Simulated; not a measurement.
# PtIBr: what a guessed cell relaxes into, part 3 of 3

Aim: relax a trial structure of PtIBr and see where it ends.

DFT PBE, scalar-relativistic, plane waves, PAW. Earlier steps stand in the parts before.

## 5. Spin check on a coarse mesh

Contents of input.yaml:

```yaml
crystal:
  lattice:
    - [3.8057854293, -3.4e-09, 0.0]
    - [-1.9028927117, 3.2959068648, 0.0]
    - [0.0, 0.0, 30.31476304]
  atoms:
    - { symbol: Pt, position: [0.0, 0.0, 0.2959227693], spin: 1.0 }
    - { symbol: I, position: [0.6666666667, 0.3333333333, 0.3510854613] }
    - { symbol: Br, position: [0.6666666667, 0.3333333333, 0.2398863832] }
  periodic: [true, true, false]
basis:
  ecutwfc: 420
kpoints:
  mp_grid: { grid: [6, 6, 1] }
hamiltonian:
  xc: pbe
scf:
  occupations: { method: gaussian, width: 0.1 }
  lower_state_search: "off"
output:
  forces: true
  stress: true
  eigenvalues: true
  populations: true
magnetization:
  spin_polarized: true
```

The run is started by

```sh
dft run input.yaml --threads 1 --pin off --max-ram 2048MiB --backend cpu --events-out ev --progress --plain --runs-dir out
```

Standard output, shortened:

```text
[...]
SCF converged after 20 iterations
Magnetization: 0.0000 μB (21.0000 up, 21.0000 down)
Absolute magnetization: 0.0000 μB (∫|ρ↑−ρ↓|, with the PAW one-centre terms)
Spin contamination: 0.0000 ħ² per cell (⟨S²⟩ above its minimum at these occupations)
[...]
        0.013182       0.000000       0.000000
        0.000000       0.013182       0.000000
        0.000000       0.000000       0.000000
  P = ½ c Tr σ = 0.0132 N/m
--- Band table (eV; the first three rows and the last of 14) ---
[...]
  ° read free of the cell's end (the report's vacuum.weakly_bound_levels)
--- Löwdin populations: 3 sites ---
  site symbol       q [e]    m [muB]
     0     Pt     17.7066     0.0000
     1      I     16.8794    -0.0000
     2     Br      7.1970     0.0000
  spilling = 0.005168 (of n_electrons = 42.000000)
```

It took 19 s on 1 thread of Intel Xeon Platinum 8488C (Sapphire Rapids), shared host; peak memory 0.65 GiB.

Site by site:

```csv
atom,Löwdin electrons
Pt1,17.71
I2,16.88
Br3,7.20
```

The Löwdin counts miss 0.22 of the 42 electrons, which the atomic orbitals do not span, so they are no charges.

The same cell is solved with trial moments on Pt. The largest site moment that stays is 0.00 μB and the cell's total 0.00 μB. The workflow keeps spin only above 0.25 μB on a site, so the next run goes without spin.

## 6. Full relaxation

The end of the coarse run is the new start.

Contents of input.yaml:

```yaml
crystal:
  lattice:
    - [3.8057854293, -3.4e-09, 0.0]
    - [-1.9028927117, 3.2959068648, 0.0]
    - [0.0, 0.0, 30.31476304]
  atoms:
    - { symbol: Pt, position: [0.0, 0.0, 0.2959227693] }
    - { symbol: I, position: [0.6666666667, 0.3333333333, 0.3510854613] }
    - { symbol: Br, position: [0.6666666667, 0.3333333333, 0.2398863832] }
  periodic: [true, true, false]
basis:
  ecutwfc: 420
kpoints:
  mp_grid: { grid: [12, 12, 1] }
hamiltonian:
  xc: pbe
scf:
  occupations: { method: gaussian, width: 0.1 }
output:
  forces: true
  stress: true
  eigenvalues: true
  write_density: true
  write_potential: true
  elf: true
  volumetric_format: npy
relax:
  adjacent_minimum: "off"
  f_tol: 0.01
  max_steps: 80
  cell: { stress_2d_tol: 0.02 }
```

The run is started by

```sh
dft run input.yaml --threads 1 --pin off --max-ram 2048MiB --backend cpu --events-out ev --progress --plain --runs-dir out
```

Standard output, shortened:

```text
Warning: RAYON_NUM_THREADS=1 ignored (pool sized by the plan → 1); use --threads N
[...]
Pseudopotentials: kind: paw
Pseudopotential: Pt, paw, valence charge 18, recommended cutoff 420 eV (normal), Pt.paw
Pseudopotential: I, paw, valence charge 17, recommended cutoff 420 eV (normal), I.paw
Pseudopotential: Br, paw, valence charge 7, recommended cutoff 420 eV (normal), Br.paw
Functional definition: PBE
[...]
Crystal: 3 atoms, lattice volume = 380.254 Å³
Basis set: ecut = 420 eV, 7457 PW (Γ), exchange–correlation on 54×54×432 points (8 copies of the dense FFT grid, shifted against one another)
[...]
WARN: The output density's exchange-correlation potential varies sharply where the density is thin. Do not read a vacuum level from v_tot or v_xc, or from such a field of the output density. On a cell that repeats whose density bears no net charge and no dipole along the vacuum's axis use [...]
  F+E_penalty+E_count = -22818.05086302 eV   max|allowed force component| = 3.114e-3 eV/Å   (the final SCF, on the basis selected at the relaxed cell)
  cell:  # Å, volume = 381.1780 Å³
    - [3.810408354702164, -3.4073172386261186e-9, 1.5612975774323798e-128]
    - [-1.9052041744002588, 3.2999104356681985, 8.245175446449055e-129]
    - [1.243642528578607e-127, 1.4763838609508162e-127, 30.31476304]
  atoms:
    - { symbol: Pt, position: [-3.7007434155248937e-17, 4.869500271549452e-35, 0.2959752072605238] }
    - { symbol: I, position: [0.6666666666666665, 0.3333333333333333, 0.35106391773215484] }
    - { symbol: Br, position: [0.6666666666666665, 0.3333333333333333, 0.23985548880732124] }
```

It took 66 s on 1 thread of Intel Xeon Platinum 8488C (Sapphire Rapids), shared host; peak memory 0.68 GiB.

Step by step:

```csv
step,energy from step 1 (eV/cell),largest force component (eV/Å),area (Å²)
1,0.0000,0.0189,12.544
2,-0.0001,0.0162,12.563
3,-0.0001,0.0031,12.574
4,-0.0001,0.0031,12.574
```

Step 1 is the start. The plane-wave basis is chosen anew at step 4, where the geometry repeats and the energy can jump.

```csv
,before,after
a (Å),3.806,3.810
b (Å),3.806,3.810
γ (°),120.0,120.0
area (Å²/atom),4.18,4.19
thickness between outermost nuclei (Å),3.37,3.37
shortest distance (Å),2.761,2.762
layer group,p3m1 (No. 69),p3m1 (No. 69)
```

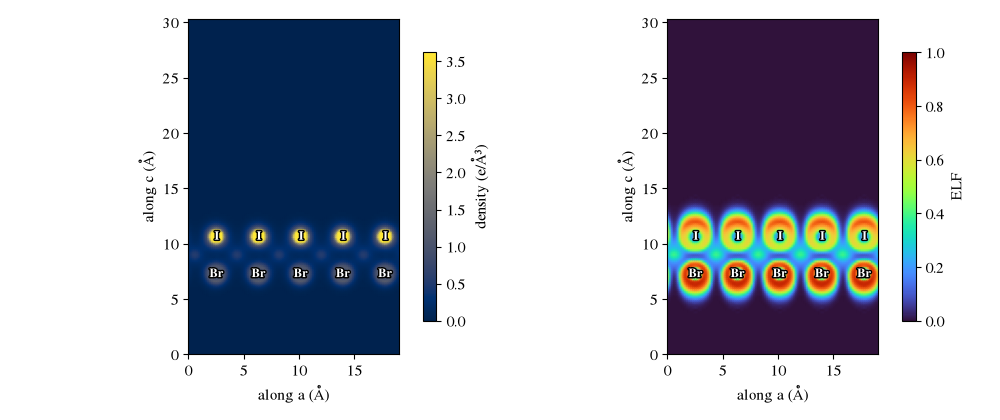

Density (left) and ELF (right) in a lattice plane of the grid's cell (edges 3.81 and 30.31 Å, at 0.333 of the third edge), which holds I and Br. Only atoms in the plane are labelled; the density scale stops at 3.62 e/Å³. Both are smooth fields of the valence electrons: close to the nuclei they are not physical.

Maxima of ELF outside the ion cores: 0.90 beside Br, off the lines to its neighbours, 0.9 Å from Br; 0.88 in the shell around Br, 0.9 Å from Br; 0.82 beside I, off the lines to its neighbours, 1.3 Å from I.

## 7. What came out

What follows sums up all 3 parts. Changes of volume or cell count from the first structure of part 1.

| quantity | value |
| --- | --- |
| symmetry at the end (tolerance 0.05 Å) | layer group p3m1 (No. 69) |
| relaxed cell | a = 3.810 Å, b = 3.810 Å, γ = 120.0° |
| area | 4.19 Å²/atom |
| thickness between outermost nuclei | 3.37 Å |
| energy over the elements | +0.36 eV/atom |
| gap on the mesh | none (metal) |

The layer group p3m1 (No. 69) is kept, and the area per atom grows by 40.4 % from the first guess. The formation energy is positive, so the separate elements lie lower. No finished test with a distortion of lower symmetry is shown, so the end may be a saddle point. The runs treat I, Pt without spin-orbit coupling. Other magnetic orders were not searched.
